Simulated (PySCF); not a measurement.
## NMR shielding calculation of C5H8N2O2

System: C5H8N2O2.
Method: GIAO BP86/pcSseg-1 NMR shielding, non-relativistic, gas phase (PySCF 2.14.0).

Some settings of this run were made unusual or wrong on purpose. The geometry comes from this level: GFN2-xTB.

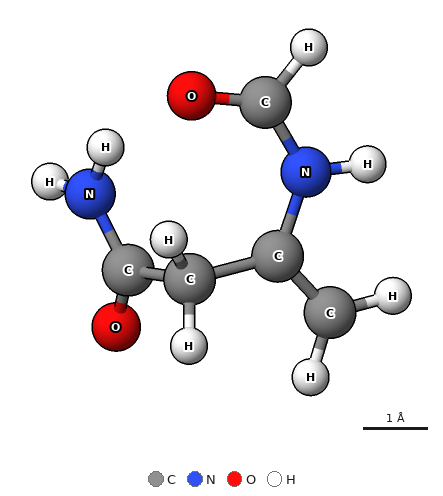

Figure 1. The structure as given in the input (ball-and-stick view, seen at a tilt). Bond lengths as drawn: C–C 1.33 to 1.54 Å, C–H 1.07 to 1.11 Å, C–N 1.34 to 1.41 Å, C–O 1.21 Å and H–N 1.01 Å.

Input file
```
{"job": {"kind": "nmr", "xc": "BP86", "basis": "pcSseg-1", "pop": false, "scf": {"level_shift": 0.9, "max_cycle": 63}}, "charge": 0, "multiplicity": 1}
C     -1.072611    -1.812660    -0.454386
C     -0.627044    -0.573480    -0.270294
C      0.789053    -0.181343    -0.562956
C      1.661357    -0.455633     0.673125
N      1.792496     0.606397     1.484165
O      2.170047    -1.533162     0.880700
N     -1.521157     0.399720     0.218228
C     -1.322111     1.688164     0.559117
O     -0.279898     2.302855     0.571707
H     -2.084981    -2.100698    -0.227061
H     -0.420767    -2.580541    -0.823420
H      0.857789     0.866922    -0.842598
H      1.167449    -0.809683    -1.368722
H      2.325786     0.513239     2.332586
H      1.294619     1.465552     1.293748
H     -2.464174     0.048330     0.319703
H     -2.272851     2.168050     0.855909
```

The first line tells a small driver script what to run in PySCF; the rest is the geometry in Å.

Hardware: 1 CPU thread, shared host.

Command:
```bash
OMP_NUM_THREADS=1 python <driver script> task.json out
```

What the program printed
```
final grid: 143416 points
cycle   1  E = -454.7530426618  dE =  1.734e+00  |g| = 1.518e+00  |ddm| = 3.630e+00
cycle   2  E = -455.1548448354  dE = -4.018e-01  |g| = 8.936e-01  |ddm| = 1.246e+00
cycle   3  E = -455.2451143285  dE = -9.027e-02  |g| = 4.502e-01  |ddm| = 4.084e-01
cycle   4  E = -455.2744821068  dE = -2.937e-02  |g| = 2.029e-01  |ddm| = 1.862e-01
cycle   5  E = -455.2812673033  dE = -6.785e-03  |g| = 8.150e-02  |ddm| = 1.035e-01
cycle   6  E = -455.2826327137  dE = -1.365e-03  |g| = 3.695e-02  |ddm| = 6.114e-02
cycle   7  E = -455.2829861681  dE = -3.535e-04  |g| = 1.997e-02  |ddm| = 3.865e-02
cycle   8  E = -455.2831101632  dE = -1.240e-04  |g| = 1.208e-02  |ddm| = 2.571e-02
cycle   9  E = -455.2831660139  dE = -5.585e-05  |g| = 7.647e-03  |ddm| = 1.743e-02
cycle  10  E = -455.2831939233  dE = -2.791e-05  |g| = 4.869e-03  |ddm| = 1.220e-02
cycle  11  E = -455.2832086088  dE = -1.469e-05  |g| = 3.510e-03  |ddm| = 8.552e-03
cycle  12  E = -455.2832171769  dE = -8.568e-06  |g| = 2.741e-03  |ddm| = 6.054e-03
cycle  13  E = -455.2832224487  dE = -5.272e-06  |g| = 2.151e-03  |ddm| = 4.448e-03
cycle  14  E = -455.2832257629  dE = -3.314e-06  |g| = 1.772e-03  |ddm| = 3.372e-03
cycle  15  E = -455.2832279923  dE = -2.229e-06  |g| = 1.467e-03  |ddm| = 2.543e-03
cycle  16  E = -455.2832294521  dE = -1.460e-06  |g| = 1.227e-03  |ddm| = 1.964e-03
cycle  17  E = -455.2832304500  dE = -9.980e-07  |g| = 1.043e-03  |ddm| = 1.536e-03
cycle  18  E = -455.2832311610  dE = -7.109e-07  |g| = 8.372e-04  |ddm| = 1.236e-03
cycle  19  E = -455.2832316430  dE = -4.820e-07  |g| = 7.035e-04  |ddm| = 1.001e-03
cycle  20  E = -455.2832319721  dE = -3.291e-07  |g| = 6.136e-04  |ddm| = 8.171e-04
cycle  21  E = -455.2832321994  dE = -2.272e-07  |g| = 5.499e-04  |ddm| = 6.742e-04
cycle  22  E = -455.2832323703  dE = -1.709e-07  |g| = 4.580e-04  |ddm| = 5.534e-04
cycle  23  E = -455.2832324936  dE = -1.233e-07  |g| = 3.885e-04  |ddm| = 4.627e-04
cycle  24  E = -455.2832325828  dE = -8.916e-08  |g| = 3.331e-04  |ddm| = 3.901e-04
cycle  25  E = -455.2832326454  dE = -6.262e-08  |g| = 2.893e-04  |ddm| = 3.258e-04
cycle  26  E = -455.2832326911  dE = -4.577e-08  |g| = 2.499e-04  |ddm| = 2.745e-04
cycle  27  E = -455.2832327239  dE = -3.281e-08  |g| = 2.189e-04  |ddm| = 2.321e-04
cycle  28  E = -455.2832327483  dE = -2.435e-08  |g| = 1.905e-04  |ddm| = 1.969e-04
cycle  29  E = -455.2832327671  dE = -1.881e-08  |g| = 1.562e-04  |ddm| = 1.693e-04
cycle  30  E = -455.2832327612  dE =  5.905e-09  |g| = 1.385e-04  |ddm| = 1.438e-04
cycle  31  E = -455.2832327709  dE = -9.706e-09  |g| = 1.212e-04  |ddm| = 1.230e-04
cycle  32  E = -455.2832327781  dE = -7.179e-09  |g| = 1.051e-04  |ddm| = 1.049e-04
cycle  33  E = -455.2832327834  dE = -5.285e-09  |g| = 9.087e-05  |ddm| = 8.966e-05
cycle  34  E = -455.2832327873  dE = -3.974e-09  |g| = 7.890e-05  |ddm| = 7.731e-05
cycle  35  E = -455.2832327903  dE = -2.957e-09  |g| = 6.780e-05  |ddm| = 6.632e-05
cycle  36  E = -455.2832327925  dE = -2.171e-09  |g| = 5.902e-05  |ddm| = 5.713e-05
cycle  37  E = -455.2832327941  dE = -1.613e-09  |g| = 5.143e-05  |ddm| = 4.903e-05
cycle  38  E = -455.2832327953  dE = -1.208e-09  |g| = 4.422e-05  |ddm| = 4.215e-05
cycle  39  E = -455.2832327962  dE = -8.985e-10  |g| = 3.830e-05  |ddm| = 3.633e-05
cycle  40  E = -455.2832327969  dE = -6.694e-10  |g| = 3.347e-05  |ddm| = 3.134e-05
cycle  41  E = -455.2832327974  dE = -4.997e-10  |g| = 2.887e-05  |ddm| = 2.701e-05
level shift removed, Fock matrix diagonalised once more
converged SCF energy = -455.2832327974

GIAO shielding tensors (ppm)
atom      isotropic    diamagn.    paramagn.     s11        s22        s33       span
  0 C       82.102     254.848    -172.746     -0.525    102.456    144.376    144.901
  1 C       36.517     256.859    -220.343    -72.190     54.296    127.444    199.633
  2 C      138.956     250.545    -111.589    122.085    138.298    156.485     34.400
  3 C       17.437     248.189    -230.752    -73.253     37.089     88.475    161.727
  4 N      138.894     323.650    -184.756     51.925    147.903    216.853    164.928
  5 O      -74.108     399.894    -474.002   -318.988   -174.605    271.268    590.256
  6 N       83.738     330.877    -247.139    -35.224    124.612    161.826    197.050
  7 C       26.801     245.538    -218.737    -62.959     58.636     84.725    147.683
  8 O      -71.010     404.697    -475.708   -371.198   -165.759    323.926    695.125
  9 H       27.269      31.715      -4.446     24.925     25.869     31.012      6.088
 10 H       27.073      31.960      -4.886     24.439     25.615     31.166      6.727
 11 H       27.300      32.779      -5.479     24.871     27.511     29.518      4.647
 12 H       29.038      31.811      -2.773     26.010     27.973     33.131      7.121
 13 H       27.386      30.202      -2.817     23.170     23.998     34.989     11.819
 14 H       24.219      33.812      -9.593     17.076     24.213     31.367     14.291
 15 H       25.511      34.271      -8.760     22.042     27.026     27.465      5.423
 16 H       23.485      26.002      -2.517     18.695     23.909     27.852      9.157
```

What the run reported

```csv
quantity,value
outcome,converged
total energy,−455.283233 hartree
HOMO,−5.56 eV
LUMO,−1.84 eV
dipole moment,4.10 D
"isotropic shielding, C",17.4 to 139.0 ppm
"isotropic shielding, N",83.7 to 138.9 ppm
"isotropic shielding, O",−74.1 to −71.0 ppm
"isotropic shielding, H",23.5 to 29.0 ppm
wall time,2.7 min
peak memory,0.72 GiB
```

Some settings of this run were drawn to be unusual or wrong. It converged; results that depend on the unusual settings are not reference values.

Hardware: one thread of Arm Neoverse N1. The machine was shared with other jobs.
